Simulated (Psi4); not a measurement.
**Si4H10 (SMILES [SiH3][SiH]([SiH3])[SiH3]) at CCSD(T)/6-31G(d) (spherical functions)**

What is the vertical singlet–triplet gap of Si4H10 at CCSD(T)/6-31G* (spherical functions)? 

The results are computed with Psi4 1.11.

3 further runs of the same task are left out: 2 that didn't finish, 1 set aside as unsound or not needed. Runs told in other sessions of the task aren't counted.

## (1) The system as given

Si4H10: 14 atoms, total charge 0, spin state singlet. As SMILES, `[SiH3][SiH]([SiH3])[SiH3]`. The shape is that of a PBE0-D4/def2-TZVP optimisation.

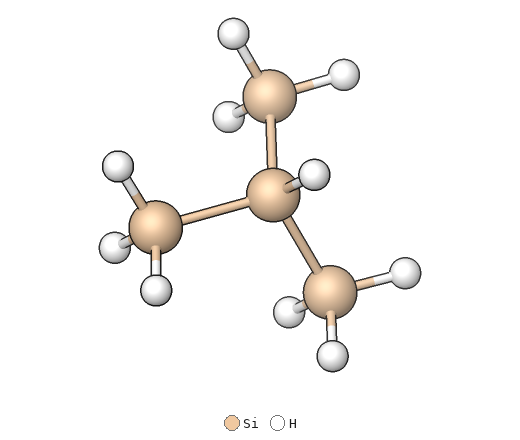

Viewed from a chosen angle; silicon light orange, hydrogen white.

## (2) A single-point energy at CCSD(T)/6-31G(d) (spherical functions)

Contents of h10si4.xyz:

```xyz
14
H10Si4
Si    -1.586600     0.449770    -1.468220
Si    -0.437700    -0.033320     0.509060
Si     1.124000     1.651140     0.941090
Si     0.660040    -2.085920     0.297480
H     -2.588800    -0.607930    -1.768740
H     -2.287510     1.758070    -1.365710
H     -0.615640     0.517850    -2.593590
H     -1.409520    -0.107160     1.639330
H      2.091010     1.722300    -0.187470
H      1.875310     1.366450     2.193260
H      0.452630     2.971990     1.075490
H      1.404530    -2.417500     1.542160
H      1.628750    -2.008150    -0.829180
H     -0.310500    -3.177580     0.015050
```

Contents of run_ase.py:

```python
import numpy as np
from ase.calculators.psi4 import Psi4
from ase.io import read

mol = read('h10si4.xyz')
calc = Psi4(atoms=mol, method='ccsd(t)', basis='6-31G*', memory='2200MB', num_threads=1, charge=0, multiplicity=1, label='h10si4')
calc.psi4.set_options({'puream': True, 'e_convergence': 1e-09, 'd_convergence': 1e-08, 'scf_type': 'pk', 'num_frozen_docc': 20})
mol.calc = calc

print(f'energy: {mol.get_potential_energy():.6f} eV')
```

The run is started by

```sh
python run_ase.py
```

h10si4.dat:

```text
=> Loading Basis Set <=

    Name: 6-31G*
    Role: ORBITAL
    Keyword: BASIS

         ---------------------------------------------------------
                                   SCF
                              RHF Reference
                        1 Threads,   2098 MiB Core
         ---------------------------------------------------------

  ==> Geometry <==

    Molecular point group: c1
    Full point group: C1

    Geometry (in Angstrom), charge = 0, multiplicity = 1:

       Center              X                  Y                   Z               Mass
    ------------   -----------------  -----------------  -----------------  -----------------
         SI          -1.533482440283     0.453822380837    -1.529993067554    27.976926534650
         SI          -0.384582440283    -0.029267619163     0.447286932446    27.976926534650
         SI           1.177117559717     1.655192380837     0.879316932446    27.976926534650
         SI           0.713157559717    -2.081867619163     0.235706932446    27.976926534650
         H           -2.535682440283    -0.603877619163    -1.830513067554     1.007825032230
         H           -2.234392440283     1.762122380837    -1.427483067554     1.007825032230
         H           -0.562522440283     0.521902380837    -2.655363067554     1.007825032230
         H           -1.356402440283    -0.103107619163     1.577556932446     1.007825032230
         H            2.144127559717     1.726352380837    -0.249243067554     1.007825032230
         H            1.928427559717     1.370502380837     2.131486932446     1.007825032230
         H            0.505747559717     2.976042380837     1.013716932446     1.007825032230
         H            1.457647559717    -2.413447619163     1.480386932446     1.007825032230
         H            1.681867559717    -2.004097619163    -0.890953067554     1.007825032230
         H           -0.257382440283    -3.173527619163    -0.046723067554     1.007825032230

  Running in c1 symmetry.

  Rotational constants: A =      0.06296  B =      0.06295  C =      0.03484 [cm^-1]
  Rotational constants: A =   1887.35063  B =   1887.27211  C =   1044.61722 [MHz]
  Nuclear repulsion =  328.836297667382325

  Charge       = 0
  Multiplicity = 1
  Electrons    = 66
  Nalpha       = 33
  Nbeta        = 33

  ==> Algorithm <==

  SCF Algorithm Type is PK.
  DIIS enabled.
  MOM disabled.
  Fractional occupation disabled.
  Guess Type is SAD.
  Energy threshold   = 1.00e-09
  Density threshold  = 1.00e-08
  Integral threshold = 1.00e-12

  ==> Primary Basis <==

  Basis Set: 6-31G*
    Blend: 6-31G*
    Number of shells: 52
    Number of basis functions: 92
    Number of Cartesian functions: 96
    Spherical Harmonics?: true
    Max angular momentum: 2

  ==> Integral Setup <==

  Using in-core PK algorithm.
   Calculation information:
      Number of atoms:                  14
      Number of AO shells:              52
      Number of primitives:            148
      Number of atomic orbitals:        96
      Number of basis functions:        92

      Integral cutoff                 1.00e-12
      Number of threads:                 1

  Performing in-core PK
  Using 18305562 doubles for integral storage.
  We computed 768521 shell quartets total.
  Whereas there are 950131 unique shell quartets.

  ==> DiskJK: Disk-Based J/K Matrices <==

    J tasked:                  Yes
    K tasked:                  Yes
    wK tasked:                  No
    Memory [MiB]:             1573
    Schwarz Cutoff:          1E-12

  Minimum eigenvalue in the overlap matrix is 4.5883137122E-03.
  Reciprocal condition number of the overlap matrix is 9.6757306947E-04.
    Using symmetric orthogonalization.

  ==> Pre-Iterations <==

  SCF Guess: Superposition of Atomic Densities via on-the-fly atomic UHF (no occupation information).

   -------------------------
    Irrep   Nso     Nmo
   -------------------------
     A         92      92
   -------------------------
    Total      92      92
   -------------------------

  ==> Iterations <==

                        Total Energy        Delta E     RMS |[F,P]|

   @RHF iter SAD: -1160.42870295506305   -1.16043e+03   0.00000e+00
   @RHF iter   1: -1161.39560981348450   -9.66907e-01   2.19470e-03 ADIIS/DIIS
   @RHF iter   2: -1161.45549426601838   -5.98845e-02   7.28322e-04 ADIIS/DIIS
   @RHF iter   3: -1161.46285812776296   -7.36386e-03   2.27205e-04 ADIIS/DIIS
   @RHF iter   4: -1161.46359156507651   -7.33437e-04   3.71222e-05 DIIS
   @RHF iter   5: -1161.46361323142833   -2.16664e-05   7.64455e-06 DIIS
   @RHF iter   6: -1161.46361429908598   -1.06766e-06   2.07120e-06 DIIS
   @RHF iter   7: -1161.46361438328222   -8.41962e-08   3.20796e-07 DIIS
   @RHF iter   8: -1161.46361438527265   -1.99043e-09   8.93967e-08 DIIS
   @RHF iter   9: -1161.46361438541635   -1.43700e-10   1.28487e-08 DIIS
   @RHF iter  10: -1161.46361438541567    6.82121e-13   1.94732e-09 DIIS
  Energy and wave function converged.

  ==> Post-Iterations <==

    Orbital Energies [Eh]
    ---------------------

    Doubly Occupied:

       1A    -68.756877     2A    -68.756877     3A    -68.756866
       4A    -68.742882     5A     -6.123033     6A     -6.123032
       7A     -6.123030     8A     -6.112258     9A     -4.228131
      10A     -4.228130    11A     -4.228128    12A     -4.228116
      13A     -4.228116    14A     -4.228116    15A     -4.227929
      16A     -4.227928    17A     -4.227923    18A     -4.217145
      19A     -4.216951    20A     -4.216951    21A     -0.782375
      22A     -0.717777    23A     -0.717776    24A     -0.628820
      25A     -0.505303    26A     -0.494173    27A     -0.494159
      28A     -0.484687    29A     -0.484667    30A     -0.480973
      31A     -0.443276    32A     -0.384292    33A     -0.384287

    Virtual:

      34A      0.116506    35A      0.119159    36A      0.119218
      37A      0.138224    38A      0.138593    39A      0.138702
      40A      0.196940    41A      0.196952    42A      0.232620
      43A      0.257848    44A      0.257963    45A      0.268558
      46A      0.270462    47A      0.310638    48A      0.330182
      49A      0.330194    50A      0.379841    51A      0.390726
      52A      0.390755    53A      0.408585    54A      0.408599
      55A      0.419103    56A      0.428886    57A      0.473667
      58A      0.478493    59A      0.478537    60A      0.616491
      61A      0.616617    62A      0.652289    63A      0.690696
      64A      0.690776    65A      0.785853    66A      0.801875
      67A      0.801878    68A      0.859550    69A      0.859627
      70A      0.869009    71A      0.888344    72A      0.888350
      73A      0.896681    74A      0.907861    75A      0.907881
      76A      0.922074    77A      0.926476    78A      1.008947
      79A      1.011522    80A      1.011570    81A      1.147937
      82A      1.147945    83A      1.316488    84A      1.409505
      85A      1.409518    86A      1.436740    87A      1.436745
      88A      1.436851    89A      1.468544    90A      1.479238
      91A      1.479277    92A      1.480521

    Final Occupation by Irrep:
              A
    DOCC [    33 ]
    NA   [    33 ]
    NB   [    33 ]

  @RHF Final Energy: -1161.46361438541567

   => Energetics <=

    Nuclear Repulsion Energy =            328.8362976673823255
    One-Electron Energy =               -2266.1978569657235312
    Two-Electron Energy =                 775.8979449129255954
    Total Energy =                      -1161.4636143854156671

Computation Completed

Properties will be evaluated at   0.000000,   0.000000,   0.000000 [a0]

Properties computed using the SCF density matrix

 Multipole Moments:

 ------------------------------------------------------------------------------------
     Multipole            Electronic (a.u.)      Nuclear  (a.u.)        Total (a.u.)
 ------------------------------------------------------------------------------------

 L = 1.  Multiply by 2.5417464519 to convert [e a0] to [Debye]
 Dipole X            :         -0.7655207            0.7225915           -0.0429292
 Dipole Y            :         -0.0584364            0.0551368           -0.0032996
 Dipole Z            :          0.8902584           -0.8403281            0.0499304
 Magnitude           :                                                    0.0659306

 ------------------------------------------------------------------------------------

	total time  =          2 seconds =       0.03 minutes
 MINTS: Wrapper to libmints.

   Calculation information:
      Number of threads:                 1
      Number of atoms:                  14
      Number of AO shells:              52
      Number of SO shells:              52
      Number of primitives:            148
      Number of atomic orbitals:        96
      Number of basis functions:        92

      Number of irreps:                  1
      Integral cutoff                 1.00e-12
      Number of functions per irrep: [  92 ]

 OEINTS: Overlap, kinetic, potential, dipole, and quadrupole integrals
         stored in file 35.

      Computing two-electron integrals...done
      Computed 7875222 non-zero two-electron integrals.
        Stored in file 33.

	Wfn Parameters:
	--------------------
	Wavefunction         = CCSD_T
	Number of irreps     = 1
	Number of MOs        = 92
	Number of active MOs = 72
	AO-Basis             = NONE
	Semicanonical        = false
	Reference            = RHF
	Print Level          = 1

	IRREP	# MOs	# FZDC	# DOCC	# SOCC	# VIRT	# FZVR
	-----	-----	------	------	------	------	------
	 A	   92	    20	    13	    0	    59	    0
	Transforming integrals...
	IWL integrals will be deleted.
	(OO|OO)...
	Presorting SO-basis two-electron integrals.
	Sorting File: SO Ints (nn|nn) nbuckets = 1
	Constructing frozen core operators
	Starting first half-transformation.
	Sorting half-transformed integrals.
	First half integral transformation complete.
	Starting second half-transformation.
	Two-electron integral transformation complete.
	(OO|OV)...
	Starting second half-transformation.
	Two-electron integral transformation complete.
	(OO|VV)...
	Starting second half-transformation.
	Two-electron integral transformation complete.
	(OV|OO)...
	Starting first half-transformation.
	Sorting half-transformed integrals.
	First half integral transformation complete.
	Starting second half-transformation.
	Two-electron integral transformation complete.
	(OV|OV)...
	Starting second half-transformation.
	Two-electron integral transformation complete.
	(OV|VV)...
	Starting second half-transformation.
	Two-electron integral transformation complete.
	(VV|OO)...
	Starting first half-transformation.
	Sorting half-transformed integrals.
	First half integral transformation complete.
	Starting second half-transformation.
	Two-electron integral transformation complete.
	(VV|OV)...
	Starting second half-transformation.
	Two-electron integral transformation complete.
	(VV|VV)...
	Starting second half-transformation.
	Two-electron integral transformation complete.
	Frozen core energy     =  -1414.89148441056636

	Size of irrep 0 of <ab|cd> integrals:     12.117 (MW) /     96.939 (MB)
	Total:                                    12.117 (MW) /     96.939 (MB)

	Size of irrep 0 of <ia|bc> integrals:      2.670 (MW) /     21.359 (MB)
	Total:                                     2.670 (MW) /     21.359 (MB)

	Size of irrep 0 of tijab amplitudes:       0.588 (MW) /      4.706 (MB)
	Total:                                     0.588 (MW) /      4.706 (MB)

	Nuclear Rep. energy          =    328.83629766738233
	SCF energy                   =  -1161.46361438541567
	One-electron energy          =   -136.81172541412948
	Two-electron energy          =     61.40329777189948
	Reference energy             =  -1161.46361438541408

	total time  =          3 seconds =       0.05 minutes
            **************************
            *                        *
            *        CCENERGY        *
            *                        *
            **************************

    Nuclear Rep. energy (wfn)     =  328.836297667382325
    SCF energy          (wfn)     = -1161.463614385415667
    Reference energy    (file100) = -1161.463614385414076

    Input parameters:
    -----------------
    Wave function   =     CCSD_T
    Reference wfn   =     RHF
    Brueckner       =     No
    Memory (Mbytes) =     2200.0
    Maxiter         =     50
    R_Convergence   =     1.0e-07
    E_Convergence   =     1.0e-09
    Restart         =     Yes
    DIIS            =     Yes
    AO Basis        =     NONE
    ABCD            =     NEW
    Cache Level     =     2
    Cache Type      =     LOW
    Print Level     =     1
    Num. of threads =     1
    # Amps to Print =     10
    Print MP2 Amps? =     No
    Analyze T2 Amps =     No
    Print Pair Ener =     No
    Local CC        =     No
    SCS-MP2         =     False
    SCSN-MP2        =     False
    SCS-CCSD        =     False

MP2 correlation energy -0.3191011341174940
                Solving CC Amplitude Equations
                ------------------------------
  Iter             Energy              RMS        T1Diag      D1Diag    New D1Diag    D2Diag
  ----     ---------------------    ---------   ----------  ----------  ----------   --------
     0        -0.319101134117494    0.000e+00    0.000000    0.000000    0.000000    0.124822
     1        -0.373345205827324    9.068e-02    0.008515    0.019068    0.019068    0.142477
     2        -0.395671433716090    3.327e-02    0.013059    0.028115    0.028115    0.151194
     3        -0.396837592215969    7.410e-03    0.014358    0.031165    0.031165    0.151870
     4        -0.396883385331071    2.191e-03    0.014722    0.031953    0.031953    0.152019
     5        -0.396887710570381    5.908e-04    0.014811    0.032180    0.032180    0.152006
     6        -0.396885978918052    1.742e-04    0.014834    0.032241    0.032241    0.151995
     7        -0.396885488343445    3.982e-05    0.014836    0.032248    0.032248    0.151994
     8        -0.396885902555479    1.179e-05    0.014836    0.032249    0.032249    0.151994
     9        -0.396885941679564    3.714e-06    0.014836    0.032250    0.032250    0.151994
    10        -0.396885927243757    1.229e-06    0.014836    0.032250    0.032250    0.151994
    11        -0.396885947680308    3.312e-07    0.014836    0.032250    0.032250    0.151994
    12        -0.396885949704468    1.157e-07    0.014836    0.032250    0.032250    0.151994
    13        -0.396885954697733    4.015e-08    0.014836    0.032250    0.032250    0.151994
    14        -0.396885956248209    1.290e-08    0.014836    0.032250    0.032250    0.151994
    15        -0.396885956586860    4.065e-09    0.014836    0.032250    0.032250    0.151994
    16        -0.396885956578789    1.296e-09    0.014836    0.032250    0.032250    0.151994

    Iterations converged.

    Largest TIA Amplitudes:
              4   3         0.0244274955
              6   1        -0.0232070813
              5   2        -0.0231899166
              9  11         0.0158835622
              4   0         0.0148408469
              7   5         0.0143254466
              8   4         0.0142296880
              3  12         0.0131527067
             12   7        -0.0112674973
             11   6        -0.0112625613

    Largest TIjAb Amplitudes:
     10  10   3   3        -0.0265696515
     12  12   1   1        -0.0191541858
     11  11   2   2        -0.0190617840
     12  12   2   2        -0.0186888251
     11  11   1   1        -0.0186440970
      6   6   1   1        -0.0184920223
      5   5   2   2        -0.0184568205
     10  10  22  22        -0.0174190654
     10  10   3   8         0.0172702718
     10  10   8   3         0.0172702718

    SCF energy       (wfn)                    = -1161.463614385415667
    Reference energy (file100)                = -1161.463614385414076

    Opposite-spin MP2 correlation energy      =   -0.265903275631604
    Same-spin MP2 correlation energy          =   -0.053197858485890
    Singles MP2 correlation energy            =   -0.000000000000000
    MP2 correlation energy                    =   -0.319101134117494
      * MP2 total energy                      = -1161.782715519531621

    Opposite-spin CCSD correlation energy     =   -0.338494254799216
    Same-spin CCSD correlation energy         =   -0.058391701779573
    Singles CCSD correlation energy           =    0.000000000000000
    CCSD correlation energy                   =   -0.396885956578789
      * CCSD total energy                     = -1161.860500341992974

            **************************
            *                        *
            *        CCTRIPLES       *
            *                        *
            **************************

    Wave function   =    CCSD_T
    Reference wfn   =      RHF

    Nuclear Rep. energy (wfn)                =  328.836297667382325
    SCF energy          (wfn)                = -1161.463614385415667
    Reference energy    (file100)            = -1161.463614385414076
    CCSD energy         (file100)            =   -0.396885956578789
    Total CCSD energy   (file100)            = -1161.860500341992974

    Number of ijk index combinations:              455
    Approx. words needed per explicit thread:          821516
    Number of threads for explicit ijk threading:    1

    MKL num_threads set to 1 for explicit threading.

    (T) energy                                =   -0.011656200526378
      * CCSD(T) total energy                  = -1161.872156542519178
```

The script printed:

```text
energy: -31616.151763 eV
```

Wall time 19 s (1 thread of AMD EPYC 9R45 (Zen 5), shared host); peak memory 0.59 GiB.

[end of part 1 of 2]
